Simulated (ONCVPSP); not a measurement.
**Potentials for In that differ in a few settings**

Aim: generate and test one potential in full, then change a few of its settings and see what happens to hardness, ghosts and transferability.

Program: ONCVPSP 4.0.1. Reference atom: PBE, fully relativistic, spherical and spin-unpolarised. All values are calculated.

3 further runs of the same task are left out: 2 that didn't finish, 1 set aside as unsound or not needed.

### 1 Settings

The settings as typed:

* element: indium (In, Z = 49)
* type: optimised norm-conserving Vanderbilt (ONCV)
* frozen core: [Kr]
* valence charge: 13
* reference configuration: 4d10 5s2 (charge +1)
* partial waves: 5s: rc 1.90 bohr, ncon 4, nbas 7, qcut 3.3 1/bohr, 1 projector; p scattering state at 0.23 Ha: rc 2.00 bohr, ncon 5, nbas 9, qcut 4.1 1/bohr, 2 projectors, debl 3.7 Ha; 4d: rc 1.15 bohr, ncon 3, nbas 7, qcut 7.1 1/bohr, 1 projector
* local potential: polynomial inside 0.90 bohr (lpopt 5, dvloc0 0 Ha)
* core correction: not asked for

An earlier all-electron run gives the scale for the radii.

All-electron outer shells of the reference configuration (PBE, scalar-relativistic, ld1.x):

```csv
shell,level (eV),outermost node (bohr),outermost maximum (bohr)
4p,-85.60,0.42,0.82
4d,-26.07,0.40,0.94
5s,-14.92,1.02,2.11
5p,-8.43,1.14,2.64
```

### 2 Generation of the first potential

In.dat reads:

```
# ATOM AND REFERENCE CONFIGURATION
# atsym  z   nc   nv     iexc    psfile
  In 49.00    8    2        4      upf
#
#   n    l    f
    1    0    2.00
    2    0    2.00
    2    1    6.00
    3    0    2.00
    3    1    6.00
    3    2   10.00
    4    0    2.00
    4    1    6.00
    4    2   10.00
    5    0    2.00
#
# PSEUDOPOTENTIAL AND OPTIMIZATION
# lmax
    2
#
#   l,   rc,      ep,       ncon, nbas, qcut
    0    1.90    0.00    4    7    3.30
    1    2.00    0.23    5    9    4.10
    2    1.15    0.00    3    7    7.10
#
# LOCAL POTENTIAL
# lloc, lpopt,  rc(5),   dvloc0
    4    5    0.90    0.00
#
# VANDERBILT-KLEINMAN-BYLANDER PROJECTORs
# l, nproj, debl
    0    1    3.10
    1    2    3.70
    2    1    2.20
#
# MODEL CORE CHARGE
# icmod, fcfact, rcfact
    0    0.00    0.00
#
# LOG DERIVATIVE ANALYSIS
# epsh1, epsh2, depsh
   -2.00    5.00    0.02
#
# OUTPUT GRID
# rlmax, drl
    6.00    0.01
#
# TEST CONFIGURATIONS
# ncnf
    4
# nvcnf
#   n    l    f
    3
    4    2   10.00
    5    0    2.00
    5    1    1.00
#
    2
    4    2   10.00
    5    0    1.00
#
    2
    4    2   10.00
    5    0    0.00
#
    3
    4    2   10.00
    5    0    0.00
    5    1    3.00
#
```

Command:

```sh
oncvpspr.x < In.dat > In.out
```

What the program wrote to In.out (without the consistency checks and plot data):

```text
ONCVPSP  (Optimized Norm-Conservinng Vanderbilt PSeudopotential)
relativistic version 4.0.1

#   n    l    f        energy (Ha)
    1    0    2.00    -1.0195839D+03
    2    0    2.00    -1.5285071D+02
    2    1    6.00    -1.3480610D+02    -1.4255575D+02
    3    0    2.00    -2.9228554D+01
    3    1    6.00    -2.3675230D+01    -2.5075034D+01
    3    2   10.00    -1.6044971D+01    -1.6331746D+01
    4    0    2.00    -4.6687023D+00
    4    1    6.00    -3.0686349D+00    -3.3128791D+00
    4    2   10.00    -9.4531589D-01    -9.7699404D-01
    5    0    2.00    -5.4841663D-01

Reference configufation results
  iterations    22
  all-electron total energy (Ha)   -5.88301701D+03

Begin loop to  construct optimized pseudo wave functions
and semi-local pseudopoentials for all angular momenta

Calculating optimized projector #   1

 for l=   0

    Fraction of norm inside rc  0.260937
    Optimizing pswf for qcut=   3.30 a_B^-1,  ecut=   5.43 Ha
    Residual kinetic energy error=  9.04D-04 Ha

    Energy error per electron        Cutoff
         Ha          eV             Ha
         0.01000     0.27211        3.63
         0.00100     0.02721        5.48
         0.00010     0.00272       16.67
         0.00001     0.00027       33.88

WARNING wellstate: moderately localized bound state found for n= 5 l=  1
WARNING scattering state with energy  0.05000000
WARNING will be used for the first projector

   Wellstate for l =  1  n =  6 kap= -2
     eigenvalue =   0.0500
     asymptotic potential =   0.5500
     half-point radius =  8.8049

   Wellstate for l =  1  n =  7 kap= -2
     eigenvalue =   3.7500
     asymptotic potential =   4.2500
     half-point radius =  3.1814

Calculating optimized projector #   1

 for l=   1

    Fraction of norm inside rc  0.074014
    Optimizing pswf for qcut=   4.10 a_B^-1,  ecut=   8.42 Ha
    Residual kinetic energy error=  1.16D-03 Ha

    Energy error per electron        Cutoff
         Ha          eV             Ha
         0.01000     0.27211        1.45
         0.00100     0.02721        9.78
         0.00010     0.00272       57.84
         0.00001     0.00027       67.10

Calculating optimized projector #   2

 for l=   1

    Fraction of norm inside rc  0.113181
    Optimizing pswf for qcut=   4.10 a_B^-1,  ecut=   8.42 Ha
    Residual kinetic energy error=  1.19D-01 Ha

    Energy error per electron        Cutoff
         Ha          eV             Ha
         0.01000     0.27211       68.62
         0.00100     0.02721       82.74
         0.00010     0.00272       90.41
         0.00001     0.00027      109.37

   Wellstate for l =  1  n =  5 kap=  1
     eigenvalue =   0.2300

   Wellstate for l =  1  n =  7 kap=  1
     eigenvalue =   3.3881

Calculating optimized projector #   1

 for l=   1

    Fraction of norm inside rc  0.164400
    Optimizing pswf for qcut=   4.10 a_B^-1,  ecut=   8.42 Ha
    Residual kinetic energy error=  2.00D-03 Ha

    Energy error per electron        Cutoff
         Ha          eV             Ha
         0.01000     0.27211        1.55
         0.00100     0.02721       23.10
         0.00010     0.00272       60.76
         0.00001     0.00027       68.52

Calculating optimized projector #   2

 for l=   1

    Fraction of norm inside rc  0.117411
    Optimizing pswf for qcut=   4.10 a_B^-1,  ecut=   8.42 Ha
    Residual kinetic energy error=  1.14D-01 Ha

    Energy error per electron        Cutoff
         Ha          eV             Ha
         0.01000     0.27211       69.00
         0.00100     0.02721       82.85
         0.00010     0.00272       90.48
         0.00001     0.00027      109.73

Calculating optimized projector #   1

 for l=   2

    Fraction of norm inside rc  0.544631
    Optimizing pswf for qcut=   7.08 a_B^-1,  ecut=  25.09 Ha
    Residual kinetic energy error=  2.05D-02 Ha

    Energy error per electron        Cutoff
         Ha          eV             Ha
         0.01000     0.27211       28.53
         0.00100     0.02721      128.99
         0.00010     0.00272      198.94

Calculating optimized projector #   1

 for l=   2

    Fraction of norm inside rc  0.557381
    Optimizing pswf for qcut=   7.08 a_B^-1,  ecut=  25.09 Ha
    Residual kinetic energy error=  2.28D-02 Ha

    Energy error per electron        Cutoff
         Ha          eV             Ha
         0.01000     0.27211       29.70
         0.00100     0.02721      131.02
         0.00010     0.00272      203.08

Construct Vanderbilt / Kleinmman-Bylander projectors

B matrix Hermiticity error, ll=  1  kap= -2
   1   2    1.3738D-04

  Orthonormal projector coefficients  1.8035E+01  3.1305E+00

B matrix Hermiticity error, ll=  1  kap=  1
   1   2   -2.1188D-04

  Orthonormal projector coefficients  1.6643E+01  2.8141E+00

 Orthonormal scalar projector coefficients, l =  1
  1.7564E+01  3.0288E+00  2.6225E-03  2.9164E-04

 Orthonormal spin-orbit projector coefficients, l =  1
  1.1357E+00  1.4518E-01 -1.3490E-01 -7.3176E-03

 Orthonormal scalar projector coefficients, l =  2
  7.8294E+00  1.8457E-03

 Orthonormal spin-orbit projector coefficients, l =  2
 -1.9165E-01  5.0267E-02

Pseudoatom total energy  -56.129584

Diagnostic tests using Vanderbilt-Kleinman-Bylander pseudopotentials
  relativistic with J = L +/- 1/2 projectors

   l  kap   rcore       rmatch      e in        delta e    norm test   slope test

   0  -1   1.9057977   1.9636619  -0.5484166  -0.0000007   1.0000014   0.9999853

   1  -2   2.0112156   2.0722805   0.0500000   0.0000064   1.0002165   1.0002165
   1   1   2.0112156   2.0722805  -0.3118913   0.0000057   1.0002556   1.0002556
   1  -2   2.0112156   2.0722805   3.7500000   0.0000228   1.0003063   1.0003063
   1   1   2.0112156   2.0722805   3.7218196   0.0000313   1.0002967   1.0002967

   2  -3   1.1530454   1.1880544  -0.9453159  -0.0003164   0.9999650   0.9995776
   2   2   1.1530454   1.1880544  -0.9769940  -0.0002612   0.9999783   0.9994728

Diagnostic tests using Vanderbilt-Kleinman-Bylander pseudopotentials
  relativistic with scalar and spin-orbit non-local projectors

   l  kap   rcore       rmatch      e in        delta e    norm test   slope test

   0  -1   1.9057977   1.9636619  -0.5484166  -0.0000007   1.0000014   0.9999853

   1  -2   2.0112156   2.0722805   0.0500000  -0.0003319   1.0001591   1.0001591
   1   1   2.0112156   2.0722805  -0.3118913  -0.0003097   1.0001626   1.0001626
   1  -2   2.0112156   2.0722805   3.7500000  -0.0000718   1.0002367   1.0002367
   1   1   2.0112156   2.0722805   3.7218196  -0.0000472   1.0002336   1.0002336

   2  -3   1.1530454   1.1880544  -0.9453159  -0.0006595   0.9999806   0.9990385
   2   2   1.1530454   1.1880544  -0.9769940  -0.0006168   0.9999990   0.9989607

Ghost test for J = L + 1/2

 Testing for bound ghosts
   n   l    E NL Schr. Eq   E Basis Diag.   E Cutoff

       0                      -15.024876     34.22  WARNING - GHOST(-)
   1   0       -0.548417       -0.542824     34.22

       1                       -0.948184     96.99  WARNING - GHOST(-)
       1                       -0.285474     96.99  WARNING - GHOST(-)

   3   2       -0.945632       -0.938125    138.20

 Testing for highly-localized positive-energy ghosts
       l    <radius>/rc     E Basis Diag.   E Cutoff

Ghost test for J = L - 1/2

 Testing for bound ghosts
   n   l    E NL Schr. Eq   E Basis Diag.   E Cutoff

       0                      -15.024876     34.22  WARNING - GHOST(-)
   1   0       -0.548417       -0.542824     34.22

       1                       -0.944552     96.99  WARNING - GHOST(-)
       1                       -0.304478     96.99  WARNING - GHOST(-)

   3   2       -0.977255       -0.970373    138.20

 Testing for highly-localized positive-energy ghosts
       l    <radius>/rc     E Basis Diag.   E Cutoff

Test configuration 0

   n   l kap    f        eae           eps        diff
   1   0  -1  2.0000-1019.58392729
   2   0  -1  2.0000 -152.85071147
   2   1  -2  4.0000 -134.80609817
   2   1   1  2.0000 -142.55574566
   3   0  -1  2.0000  -29.22855440
   3   1  -2  4.0000  -23.67522972
   3   1   1  2.0000  -25.07503402
   3   2  -3  6.0000  -16.04497119
   3   2   2  4.0000  -16.33174624
   4   0  -1  2.0000   -4.66870232
   4   1  -2  4.0000   -3.06863485
   4   1   1  2.0000   -3.31287908
   4   2  -3  6.0000   -0.94531589   -0.94563231   -3.16E-04
   4   2   2  4.0000   -0.97699404   -0.97725524   -2.61E-04
   5   0  -1  2.0000   -0.54841663   -0.54841736   -7.33E-07

    Total energies and differences
      AE_ref= -5.88301701E+03  AE_tst= -5.88301701E+03  dif=  0.00E+00
      PS_ref= -5.61295843E+01  PS_tst= -5.61295843E+01  dif= -1.71E-13
      PSP excitation error=  1.71E-13

Test configuration 1

psatom_r: WARNING lschvkbb convergence error n,l,kap,iter=   2   1  -2

ea(ii),et,emin,emax -3.050578E-01 -3.355635E-01 -3.355635E-01 -3.355635E-01
run_config_r: WARNING for fully non-local PS atom,
 WARNING no output for configuration 2

Test configuration 2

psatom_r: WARNING lschvkbb convergence error n,l,kap,iter=   1   0  -1

ea(ii),et,emin,emax -6.677826E-01 -6.752680E-01 -6.752680E-01 -6.752680E-01
run_config_r: WARNING for fully non-local PS atom,
 WARNING no output for configuration 3

Test configuration 3

psatom_r: WARNING lschvkbb convergence error n,l,kap,iter=   1   0  -1

ea(ii),et,emin,emax -6.622612E-01 -6.770910E-01 -6.770910E-01 -6.770910E-01
run_config_r: WARNING for fully non-local PS atom,
 WARNING no output for configuration 4

Test configuration 4

psatom_r: WARNING lschvkbb convergence error n,l,kap,iter=   1   0  -1

ea(ii),et,emin,emax -6.622612E-01 -6.770910E-01 -6.770910E-01 -6.770910E-01
run_config_r: WARNING for fully non-local PS atom,
 WARNING no output for configuration 5
```

Run time: 3.6 s. Hardware: 1 thread, shared host.

The projector energies used in the p channel were 0.050, 3.750 Ha (j = l + 1/2); the program set a typed value aside.

### 3 The configuration tests of the same run

4 tests gave no usable energy difference (4d10 5s2 5p1; 4d10 5s1; 4d10 5s0; 4d10 5s0 5p3).

### 4 Does it scatter like the atom?

Taken from the files of the generation run. The phase is arctan(r·R′/R) of the radial function R, unwrapped, with energies in Ha. A pole is an energy at which the radial function vanishes at the test radius. The pseudo phase is shifted by a multiple of π to meet the all-electron one at the reference energy. Levels narrower than the energy grid can be missing from the poles. The last column is the largest difference on the grid between −0.5 and +0.5 Ha.

| channel | radius (bohr) | reference (Ha) | poles AE | poles PS | window around the reference with phases within 0.05 rad (Ha) | largest difference near zero (rad) |
| --- | --- | --- | --- | --- | --- | --- |
| s | 1.93 | -0.55 | 2.29 | 0.16, 2.85 | below -0.1 | 2.871 |
| p3/2 | 2.04 | 0.05 | 2.72 | -0.94, 2.71 | above -0.7 | 0.008 |
| p1/2 | 2.04 | 0.05 | 2.52 | -0.94, 2.51 | -0.8 to 4.9 | 0.001 |
| d5/2 | 1.17 | -0.95 | 2.38 | 2.39 | the whole range | 0.000 |
| d3/2 | 1.17 | -0.98 | 2.27 | 2.29 | the whole range | 0.000 |

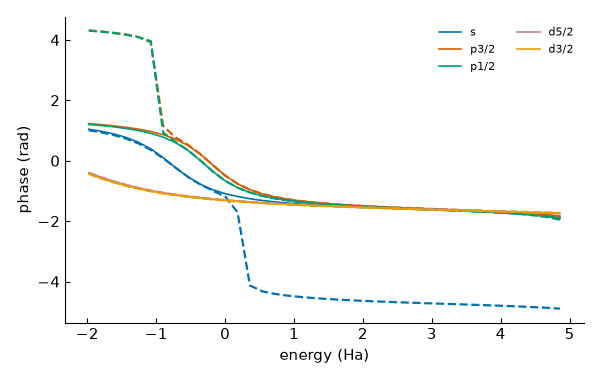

All-electron (solid) and pseudo (dashed) phases against energy.

### 5 Plane-wave cutoff and ghosts

Read off the output, the cutoffs (Ha) at which the residual kinetic energy of the hardest occupied pseudo-wave falls to 1 and 0.1 mHa per electron: 131 Ha and 203 Ha.

The program's own ghost test: GHOST(-) flagged for s at -408.8 eV, p3/2 at -25.8 eV, p1/2 at -25.7 eV (a further GHOST(-) flag falls on a real empty level of the atom); no localised positive-energy state flagged.

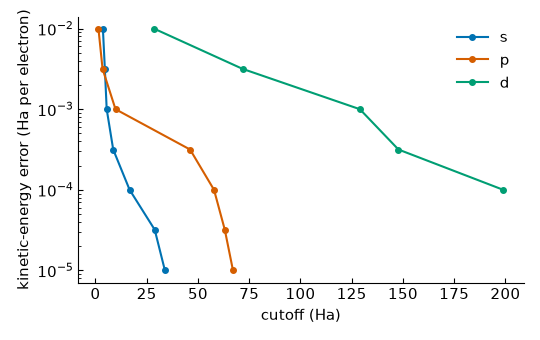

Convergence profile of the first projector's wave in each channel.

(Continued in part 2 of 3.)
